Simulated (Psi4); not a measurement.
# DSD-PBEP86/6-31G(d) (density fitting for correlation, spherical functions) run of C2H8N2 (1,1-dimethylhydrazine)

Aim: the energy change on altering one bond length of C2H8N2 (1,1-dimethylhydrazine) at DSD-PBEP86/6-31G* (density fitting for correlation, spherical functions), from 2 runs. 

The calculation is run with Psi4 1.11.

1 further run of the same task is left out (set aside as unsound or not needed).

**1. Starting point**

C2H8N2: 12 atoms, total charge 0, spin state singlet. As SMILES, `CN(C)N`. The shape is that of a PBE0-D4/def2-TZVP optimisation. This is a higher conformer, about 14 kJ/mol above the lowest found by a separate search.

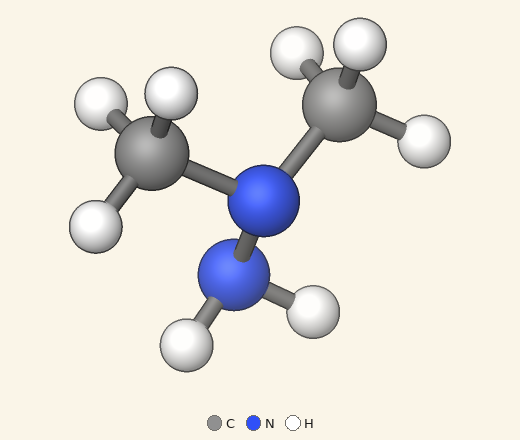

The structure, seen from a chosen angle (carbon grey, nitrogen blue, hydrogen white).

**2. The energy at DSD-PBEP86/6-31G(d) (density fitting for correlation, spherical functions)**

c2h8n2.xyz reads:

```xyz
12
C2H8N2
C     -0.549700     1.026070    -0.590450
N      0.254390    -0.153100    -0.366640
C      0.946400    -0.058140     0.898070
N     -0.661470    -1.274130    -0.262710
H     -1.058670     0.950230    -1.555230
H     -1.310520     1.170400     0.194300
H      0.103620     1.899360    -0.624140
H      1.610560     0.807290     0.874430
H      1.561150    -0.949160     1.052020
H      0.253000     0.037910     1.749780
H     -1.081640    -1.360410    -1.185440
H     -0.067120    -2.096310    -0.183980
```

job.py reads:

```python
import psi4

psi4.set_memory(2200000000)
psi4.set_num_threads(1)
psi4.core.set_output_file('output.dat', False)

with open('c2h8n2.xyz') as f:
    atoms = ''.join(f.readlines()[2:])
m = psi4.geometry('0 1\n' + atoms + 'symmetry c1')

psi4.set_options({
    'basis': '6-31G*',
    'puream': True,
    'e_convergence': 1e-09,
    'd_convergence': 1e-08,
    'scf_type': 'pk',
    'dft_radial_points': 99,
    'dft_spherical_points': 590,
    'num_frozen_docc': 4,
})

e = psi4.energy("DSD-PBEP86", molecule=m)
print(f'total energy {e:.8f} hartree = {e * 27.211386:.5f} eV')
```

Started as:

```console
$ python job.py
```

output.dat:

```text
[...]
  Running in c1 symmetry.
[...]
  Nuclear repulsion =  139.605878147115021
[...]
  Multiplicity = 1
[...]
  Nalpha       = 17
  Nbeta        = 17
[...]
    Number of basis functions: 72
[...]
   @RKS iter   1:  -189.60022353448335   -4.99753e-01   6.39119e-03 ADIIS/DIIS
[...]
   @RKS iter  11:  -189.72011975310900   -7.87281e-12   5.25729e-09 DIIS
[...]
    Orbital Energies [Eh]
    ---------------------
    Doubly Occupied:
       1A    -15.141227     2A    -15.131935     3A    -10.865713
       4A    -10.865640     5A     -1.179204     6A     -0.980420
       7A     -0.872236     8A     -0.749613     9A     -0.613921
      10A     -0.597620    11A     -0.570244    12A     -0.509535
      13A     -0.483720    14A     -0.468600    15A     -0.459296
      16A     -0.422247    17A     -0.283873
[...]
  @RKS Final Energy:  -189.72011975310900
   => Energetics <=
    Nuclear Repulsion Energy =            139.6058781471150212
    One-Electron Energy =                -532.6103867503379661
    Two-Electron Energy =                 211.1855931734022818
    DFT Exchange-Correlation Energy =      -7.9012043232883782
    Empirical Dispersion Energy =           0.0000000000000000
    VV10 Nonlocal Energy =                  0.0000000000000000
    Total Energy =                       -189.7201197531090031
[...]
 Multipole Moments:
 ------------------------------------------------------------------------------------
     Multipole            Electronic (a.u.)      Nuclear  (a.u.)        Total (a.u.)
 ------------------------------------------------------------------------------------
 L = 1.  Multiply by 2.5417464519 to convert [e a0] to [Debye]
 Dipole X            :          0.0067954            0.1268754            0.1336708
 Dipole Y            :         -1.4585441            1.4212493           -0.0372948
 Dipole Z            :         -1.0673649            0.9019218           -0.1654431
 Magnitude           :                                                    0.2159403
[...]
```

On the terminal:

```text
total energy -190.03045970 hartree = -5170.99219 eV
```

Wall time 20 s (1 thread of AMD EPYC 7B13 (Zen 3), shared host); peak memory 1.6 GiB.

**3. The distorted shape**

input.json reads:

```json
{
 "schema_name": "qcschema_input",
 "schema_version": 1,
 "molecule": {
  "schema_name": "qcschema_molecule",
  "schema_version": 2,
  "symbols": ["C", "N", "C", "N", "H", "H", "H", "H", "H", "H", "H", "H"],
  "geometry": [0.11543014, 2.11097715, 1.0720832, 1.63494002, -0.11733121, 1.49502281, 2.9426494, 0.06211719, 3.88497834, -0.09578455, -2.23577088, 1.69142204, -2.00059636, 1.79567446, -2.93895876, -1.32231129, 2.38372132, 2.55504578, 1.35002601, 3.76125608, 1.00841833, 4.1977299, 1.69754287, 3.84030521, 4.10435853, -1.62166658, 4.17590167, 1.6323133, 0.24362538, 5.49447697, -0.88979077, -2.39881645, -0.05228494, 1.02737417, -3.78946591, 1.84020018],
  "molecular_charge": 0,
  "molecular_multiplicity": 1,
  "fix_symmetry": "c1",
  "fix_com": true,
  "fix_orientation": true
 },
 "driver": "energy",
 "model": {
  "method": "dsd-pbep86",
  "basis": "6-31G*"
 },
 "keywords": {
  "puream": true,
  "e_convergence": 1e-09,
  "d_convergence": 1e-08,
  "scf_type": "pk",
  "dft_radial_points": 99,
  "dft_spherical_points": 590,
  "num_frozen_docc": 4
 }
}
```

Started as:

```console
$ psi4 --qcschema input.json -n 1 --memory 2200MB
```

stdout:

```text
[...]
  Running in c1 symmetry.
[...]
  Nuclear repulsion =  136.414986656447866
[...]
  Multiplicity = 1
[...]
  Nalpha       = 17
  Nbeta        = 17
[...]
    Number of basis functions: 72
[...]
   @RKS iter   1:  -189.32460031959073   -5.83590e-01   7.17278e-03 DIIS/ADIIS
[...]
   @RKS iter  13:  -189.52445610243541   -3.09797e-12   6.87286e-09 DIIS
[...]
    Orbital Energies [Eh]
    ---------------------
    Doubly Occupied:
       1A    -15.175637     2A    -15.144501     3A    -10.953743
       4A    -10.893190     5A     -1.202123     6A     -0.999332
       7A     -0.880303     8A     -0.760614     9A     -0.631160
      10A     -0.622486    11A     -0.564046    12A     -0.531327
      13A     -0.507641    14A     -0.491850    15A     -0.443996
      16A     -0.325122    17A     -0.281203
[...]
  @RKS Final Energy:  -189.52445610243541
   => Energetics <=
    Nuclear Repulsion Energy =            136.4149866564478657
    One-Electron Energy =                -525.4554518876338989
    Two-Electron Energy =                 207.3528741804332185
    DFT Exchange-Correlation Energy =      -7.8368650516825937
    Empirical Dispersion Energy =           0.0000000000000000
    VV10 Nonlocal Energy =                  0.0000000000000000
    Total Energy =                       -189.5244561024354084
[...]
 Multipole Moments:
 ------------------------------------------------------------------------------------
     Multipole            Electronic (a.u.)      Nuclear  (a.u.)        Total (a.u.)
 ------------------------------------------------------------------------------------
 L = 1.  Multiply by 2.5417464519 to convert [e a0] to [Debye]
 Dipole X            :        -36.5524184           37.2216690            0.6692506
 Dipole Y            :          1.2014910           -1.3612774           -0.1597864
 Dipole Z            :        -67.2052201           67.9705876            0.7653675
 Magnitude           :                                                    1.0291820
[...]
```

The result, in JSON:

```text
{
 "driver": "energy",
 "model": {
  "method": "dsd-pbep86",
  "basis": "6-31G*"
 },
 "success": true,
 "return_result": -189.8560947941902,
 "properties": {
  "calcinfo_nbasis": 72,
  "calcinfo_nmo": 72,
  "calcinfo_nalpha": 17,
  "calcinfo_nbeta": 17,
  "calcinfo_natom": 12,
  "nuclear_repulsion_energy": 136.41498665644787,
  "return_energy": -189.8560947941902,
  "scf_one_electron_energy": -525.4554518876339,
  "scf_two_electron_energy": 207.35287418043322,
  "scf_xc_energy": -7.836865051682594,
  "scf_dipole_moment": [0.6692505987908035, -0.15978639099776082, 0.7653675294052107],
  "scf_total_energy": -189.5244561024354,
  "scf_iterations": 13
 }
}
```

Wall time 19 s (1 thread of AMD EPYC 7B13 (Zen 3), shared host); peak memory 1.5 GiB.

**4. Outcome**

At DSD-PBEP86/6-31G* (density fitting for correlation, spherical functions), 4 core orbitals frozen:

```
                                                         quantity          value
                                        first shape: total energy  -190.03046 Eh
                   first shape: HOMO energy (SCF part's orbitals)       -7.72 eV
                   first shape: LUMO energy (SCF part's orbitals)        4.54 eV
                 first shape: HOMO–LUMO gap (SCF part's orbitals)       12.26 eV
                                    distorted shape: total energy  -189.85609 Eh
               distorted shape: HOMO energy (SCF part's orbitals)       -7.65 eV
               distorted shape: LUMO energy (SCF part's orbitals)       -0.48 eV
             distorted shape: HOMO–LUMO gap (SCF part's orbitals)        7.17 eV
energy change with the C1–H5 bond stretched from 1.093 to 2.406 Å       4.745 eV
```

In words: With the C1–H5 bond stretched from 1.093 to 2.406 Å the energy rises by 4.74 eV (458 kJ/mol). The first shape isn't relaxed at this level, so the change isn't measured from a minimum. A restricted reference can't describe the breaking bond well at this length.
